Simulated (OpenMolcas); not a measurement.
**BH2 (boron dihydride), step by step**

We compute a single-point energy (UHF/3-21G), then the energy (CASSCF(3,3)/3-21G), then a single-point energy (CASPT2(3,3)/3-21G), then the energy (SC-NEVPT2(3,3)/3-21G), then a single-point energy (MRCI(3,3)/3-21G) of BH2 (boron dihydride). 

Program for the calculation: OpenMolcas 26.06.

3 further runs of the same task are left out: 3 set aside as unsound or not needed.

**1. The structure to begin with**

BH2: 3 atoms, total charge 0, spin state doublet. As SMILES, `[BH2]`. The B1–H3 distance was set to 2.319 Å, away from the relaxed value. At this shape a bond of the SMILES string is far longer than usual.

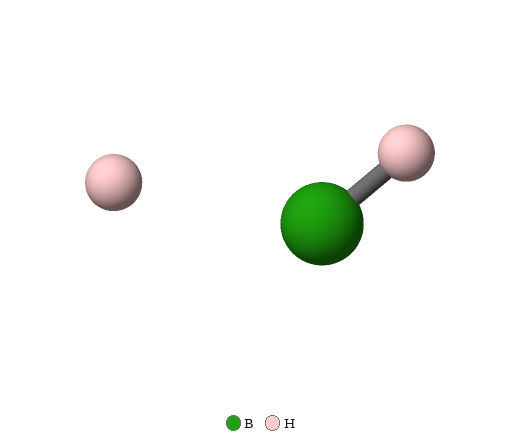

The structure, seen from a chosen angle (boron green, hydrogen pink).

**2. The energy at UHF/3-21G (run 1)**

geom.xyz reads:

```xyz
3

B      1.068536     0.486627     0.646908
H      1.085716     1.638177     0.779248
H     -0.542860    -0.819090    -0.389630
```

step1.inp reads:

```
&gateway
baslib=$CurrDir
coord=geom.xyz
basis=3-21G
group=NoSym
&seward
&scf
uhf
spin=2
scramble=0.25
prorbitals=1 1
```

The basis set 3-21G is read from a file made from the Basis Set Exchange's data (not shown).

Started as:

```console
$ export MOLCAS_MEM=1860
$ pymolcas step1.inp > step1.log
```

What it wrote:

```text
--- Start Module: gateway ---
[...]
--- Stop Module: gateway /rc=_RC_ALL_IS_WELL_ ---
--- Start Module: seward ---
[...]
      Basis functions           13
--- Stop Module: seward /rc=_RC_ALL_IS_WELL_ ---
--- Start Module: scf ---
[...]
       Convergence after  27 Iterations
[...]
::    Total SCF energy                                -25.4867933883
[...]
      Total spin, S                                     0.6870266665
[...]
      Total electronic charge=    7.000000
      Total            charge=   -0.000000
[...]
      Dipole Moment (debye):
      Origin of the operator (angstrom)=    0.9452    0.4747    0.5769
                   X=  2.0001E-01               Y=  1.1913E+00               Z=  2.3841E-01           Total=  1.2313E+00
      Quadrupole Moment (debye*angstrom):
[...]
--- Stop Module: scf /rc=_RC_ALL_IS_WELL_ ---
[...]
```

Wall time 1.8 s (1 thread of Arm Neoverse V2, shared host); peak memory 0.37 GiB.

**3. The energy at CASSCF(3,3)/3-21G (run 2)**

geom.xyz is that of step 2.

step2.input reads:

```
>>> EXPORT MOLCAS_PRINT=2

&GATEWAY
  BasLib
  $CurrDir
  Coord
  geom.xyz
  Basis
  3-21G
  Group
  NoSym

&SEWARD

&RASSCF
  FileOrb
  $CurrDir/step1.UnaOrb
  Spin
  2
  Nactel
  3 0 0
  Inactive
  2
  Ras2
  3
  OrbListing
  Nothing
  OrbAppear
  Compact
```

The basis set 3-21G is read from a file made from the Basis Set Exchange's data (not shown).

Started as:

```console
$ export MOLCAS_MEM=1860
$ pymolcas step2.input > step2.log
```

What it wrote:

```text
--- Start Module: gateway ---
[...]
--- Stop Module: gateway /rc=_RC_ALL_IS_WELL_ ---
--- Start Module: seward ---
[...]
      Basis functions           13
--- Stop Module: seward /rc=_RC_ALL_IS_WELL_ ---
--- Start Module: rasscf ---
[...]
      Number of active orbitals                  3
[...]
      Spin quantum number                      0.5
[...]
      Active orbitals                            3
[...]
      Number of CSFs                             8
[...]
      Number of root(s) required                 1
[...]
      Convergence after 10 iterations
[...]
      printout of CI-coefficients larger than  0.05 for root  1
      energy=     -25.505355
      conf/sym  111     Coeff  Weight
             1  2u0  -0.93005 0.86499
             2  u20   0.05747 0.00330
             3  20u   0.05875 0.00345
             4  udu  -0.11235 0.01262
             5  02u  -0.15903 0.02529
             6  uud  -0.06432 0.00414
[...]
      Natural orbitals and occupation numbers for root  1
      sym 1:   1.778828   1.003258   0.217914
      ************************************************************************************************************************
      *                                                    Final results                                                     *
[...]
::    RASSCF root number  1 Total energy:    -25.50535486
[...]
      Total electronic charge=    7.000000
      Total            charge=   -0.000000
[...]
      Dipole Moment (debye):
      Origin of the operator (angstrom)=    0.9452    0.4747    0.5769
                   X=  3.3187E-01               Y=  8.9028E-01               Z=  2.7972E-01           Total=  9.9044E-01
      Quadrupole Moment (debye*angstrom):
[...]
--- Stop Module: rasscf /rc=_RC_ALL_IS_WELL_ ---
[...]
```

It took 1.6 s on 1 thread of Arm Neoverse V2, shared host; peak memory 0.37 GiB.

**4. A single-point energy at CASPT2(3,3)/3-21G (run 3)**

geom.xyz is that of step 3.

step3.input reads:

```
&GATEWAY
BasLib
$CurrDir
Coord
geom.xyz
Basis
3-21G
Group
NoSym
&SEWARD
&RASSCF
FileOrb
$CurrDir/step2.RasOrb
Spin
2
Nactel
3 0 0
Inactive
2
Ras2
3
OrbListing
Nothing
OrbAppear
Compact
&CASPT2
Imaginary
0.1
Frozen
1
```

The basis set 3-21G is read from a file made from the Basis Set Exchange's data (not shown).

Started as:

```console
$ export MOLCAS_MEM=1860
$ pymolcas step3.input > step3.log
```

What it wrote:

```text
--- Start Module: gateway ---
[...]
--- Stop Module: gateway /rc=_RC_ALL_IS_WELL_ ---
[...]
      Basis functions           13
[...]
--- Start Module: rasscf ---
[...]
      Number of active orbitals                  3
[...]
      Spin quantum number                      0.5
[...]
      Active orbitals                            3
[...]
      Number of CSFs                             8
[...]
      Number of root(s) required                 1
[...]
      Convergence after  4 iterations
[...]
      printout of CI-coefficients larger than  0.05 for root  1
      energy=     -25.505355
      conf/sym  111     Coeff  Weight
             1  2u0  -0.93005 0.86499
             2  u20   0.05747 0.00330
             3  20u   0.05875 0.00345
             4  udu  -0.11235 0.01262
             5  02u  -0.15903 0.02529
             6  uud  -0.06432 0.00414
[...]
      Natural orbitals and occupation numbers for root  1
      sym 1:   1.778829   1.003258   0.217913
      ************************************************************************************************************************
      *                                                    Final results                                                     *
[...]
::    RASSCF root number  1 Total energy:    -25.50535486
[...]
      Total electronic charge=    7.000000
      Total            charge=   -0.000000
[...]
      Dipole Moment (debye):
      Origin of the operator (angstrom)=    0.9452    0.4747    0.5769
                   X=  3.3187E-01               Y=  8.9026E-01               Z=  2.7972E-01           Total=  9.9043E-01
      Quadrupole Moment (debye*angstrom):
[...]
--- Stop Module: rasscf /rc=_RC_ALL_IS_WELL_ ---
--- Start Module: caspt2 ---
[...]
 ###    WARNING: User changed nr of frozen orbitals.                         ###
 ###############################################################################
[...]
      E2 (Variational):          -0.0273685677
      Total energy:             -25.5327234319
[...]
      Reference weight:           0.98611
[...]
::    CASPT2 Root  1     Total energy:    -25.53272343
[...]
--- Stop Module: caspt2 /rc=_RC_ALL_IS_WELL_ ---
[...]
```

Wall time 1.5 s (1 thread of Arm Neoverse V2, shared host); peak memory 0.37 GiB.

**5. The energy at SC-NEVPT2(3,3)/3-21G (run 4)**

geom.xyz is that of step 4.

step4.inp reads:

```
* BH2 NEVPT2
&gateway
baslib = $CurrDir
coord = geom.xyz
basis = 3-21G
group = NoSym
&seward
&rasscf
fileorb = $CurrDir/step2.RasOrb
spin = 2
nactel = 3 0 0
inactive = 2
ras2 = 3
orblisting = Nothing
orbappear = Compact
&caspt2
sc-nevpt2
frozen = 1
```

The basis set 3-21G is read from a file made from the Basis Set Exchange's data (not shown).

Started as:

```console
$ export MOLCAS_MEM=1860
$ pymolcas step4.inp > step4.log
```

What it wrote:

```text
--- Start Module: gateway ---
[...]
--- Stop Module: gateway /rc=_RC_ALL_IS_WELL_ ---
[...]
      Basis functions           13
[...]
--- Start Module: rasscf ---
[...]
      Number of active orbitals                  3
[...]
      Spin quantum number                      0.5
[...]
      Active orbitals                            3
[...]
      Number of CSFs                             8
[...]
      Number of root(s) required                 1
[...]
      Convergence after  4 iterations
[...]
      printout of CI-coefficients larger than  0.05 for root  1
      energy=     -25.505355
      conf/sym  111     Coeff  Weight
             1  2u0  -0.93005 0.86499
             2  u20   0.05747 0.00330
             3  20u   0.05875 0.00345
             4  udu  -0.11235 0.01262
             5  02u  -0.15903 0.02529
             6  uud  -0.06432 0.00414
[...]
      Natural orbitals and occupation numbers for root  1
      sym 1:   1.778829   1.003258   0.217913
      ************************************************************************************************************************
      *                                                    Final results                                                     *
[...]
::    RASSCF root number  1 Total energy:    -25.50535486
[...]
      Total electronic charge=    7.000000
      Total            charge=   -0.000000
[...]
      Dipole Moment (debye):
      Origin of the operator (angstrom)=    0.9452    0.4747    0.5769
                   X=  3.3187E-01               Y=  8.9026E-01               Z=  2.7972E-01           Total=  9.9043E-01
      Quadrupole Moment (debye*angstrom):
[...]
--- Stop Module: rasscf /rc=_RC_ALL_IS_WELL_ ---
--- Start Module: caspt2 ---
[...]
 ###    WARNING: User changed nr of frozen orbitals.                         ###
 ###############################################################################
[...]
      E2 (Variational):          -0.0260507243
[...]
      E2 (Variational):          -0.0259817869
      Total energy:             -25.5313366511
[...]
      Reference weight:           0.98761
[...]
::    SC-NEVPT2 Root  1     Total energy:    -25.53133665
[...]
--- Stop Module: caspt2 /rc=_RC_ALL_IS_WELL_ ---
[...]
```

Run time: 1.5 s. Hardware: 1 thread of Arm Neoverse V2, shared host; peak memory 0.37 GiB.

**6. The energy at MRCI(3,3)/3-21G (run 5)**

geom.xyz is that of step 5.

step5.inp reads:

```
&GATEWAY
BasLib = $CurrDir
Coord = geom.xyz
Basis = 3-21G
Group = NoSym
&SEWARD
&RASSCF
FileOrb = $CurrDir/step2.RasOrb
Spin = 2
Nactel = 3 0 0
Inactive = 2
Ras2 = 3
OrbListing = Nothing
OrbAppear = Compact
&MOTRA
LumOrb
Frozen = 1
&GUGA
Electrons = 5
Spin = 2
Inactive = 1
Active = 3
CIAll = 1
&MRCI
SDCI
```

The basis set 3-21G is read from a file made from the Basis Set Exchange's data (not shown).

Started as:

```console
$ export MOLCAS_MEM=1860
$ pymolcas step5.inp > step5.log
```

What it wrote:

```text
--- Start Module: gateway ---
[...]
--- Stop Module: gateway /rc=_RC_ALL_IS_WELL_ ---
[...]
      Basis functions           13
[...]
      Number of active orbitals                  3
[...]
      Spin quantum number                      0.5
[...]
      Active orbitals                            3
[...]
      Number of CSFs                             8
[...]
      Number of root(s) required                 1
[...]
      Convergence after  4 iterations
[...]
      printout of CI-coefficients larger than  0.05 for root  1
      energy=     -25.505355
      conf/sym  111     Coeff  Weight
             1  2u0  -0.93005 0.86499
             2  u20   0.05747 0.00330
             3  20u   0.05875 0.00345
             4  udu  -0.11235 0.01262
             5  02u  -0.15903 0.02529
             6  uud  -0.06432 0.00414
[...]
      Natural orbitals and occupation numbers for root  1
      sym 1:   1.778829   1.003258   0.217913
      ************************************************************************************************************************
      *                                                    Final results                                                     *
[...]
::    RASSCF root number  1 Total energy:    -25.50535486
[...]
      Dipole Moment (debye):
      Origin of the operator (angstrom)=    0.9452    0.4747    0.5769
                   X=  3.3187E-01               Y=  8.9026E-01               Z=  2.7972E-01           Total=  9.9043E-01
      Quadrupole Moment (debye*angstrom):
[...]
      *** WARNING: Default frozen orbitals is overwritten by user input.
      *** Default values:   1
[...]
--- Start Module: guga ---
[...]
--- Stop Module: guga /rc=_RC_ALL_IS_WELL_ ---
--- Start Module: mrci ---
[...]
       (But an ACPF correction will be computed)
       USE THE DEFAULT ACPF G-VALUE GFAC=  0.40000000000000002
[...]
                      CI ENERGY:   -25.54493788
[...]
                ACPF CORRECTION:    -0.00090777
[...]
      Total electronic charge=    7.000000
      Total            charge=    0.000000
[...]
     ACPF CORRECTION:     -0.00090777
[...]
  CI State   1     Total energy:    -25.54493788     QDav:     -0.00153645     QACPF:     -0.00090777
[...]
--- Stop Module: mrci /rc=_RC_ALL_IS_WELL_ ---
[...]
```

Wall time 1.6 s (1 thread of Arm Neoverse V2, shared host); peak memory 0.37 GiB.

**7. Summary of results**

| quantity | value |
| --- | --- |
| run 1, UHF/3-21G: total energy | -25.48679 Eh |
| run 1, UHF/3-21G: dipole moment | 1.23 D |
| run 1, UHF/3-21G: HOMO energy (highest over α and β) | -9.88 eV |
| run 1, UHF/3-21G: LUMO energy (lowest over α and β) | 1.85 eV |
| run 1, UHF/3-21G: ⟨S²⟩ | 1.159 |
| run 2, CASSCF(3,3)/3-21G: total energy | -25.50535 Eh |
| run 2, CASSCF(3,3)/3-21G: dipole moment (CASSCF density) | 0.99 D |
| run 3, CASPT2(3,3)/3-21G: total energy | -25.53272 Eh |
| run 3, CASPT2(3,3)/3-21G: dipole moment (CASSCF density) | 0.99 D |
| run 4, SC-NEVPT2(3,3)/3-21G: total energy | -25.53134 Eh |
| run 4, SC-NEVPT2(3,3)/3-21G: dipole moment (CASSCF density) | 0.99 D |
| run 5, MRCI(3,3)/3-21G: total energy | -25.54494 Eh |
| run 5, MRCI(3,3)/3-21G: dipole moment (CASSCF density) | 0.99 D |

What this shows: ⟨S²⟩ (run 1, UHF/3-21G) is 1.16 where a pure doublet has 0.75: the reference is spin-contaminated. Mulliken charges (run 1, UHF/3-21G) run from -0.09 on H2 to +0.12 on B1; they depend strongly on the basis. Mulliken charges (run 2, CASSCF(3,3)/3-21G) run from -0.05 on H2 to +0.08 on B1; they depend strongly on the basis. Mulliken charges (run 3, CASPT2(3,3)/3-21G) of the CASSCF density run from -0.05 on H2 to +0.08 on B1; they depend strongly on the basis. Mulliken charges (run 4, SC-NEVPT2(3,3)/3-21G) of the CASSCF density run from -0.05 on H2 to +0.08 on B1.
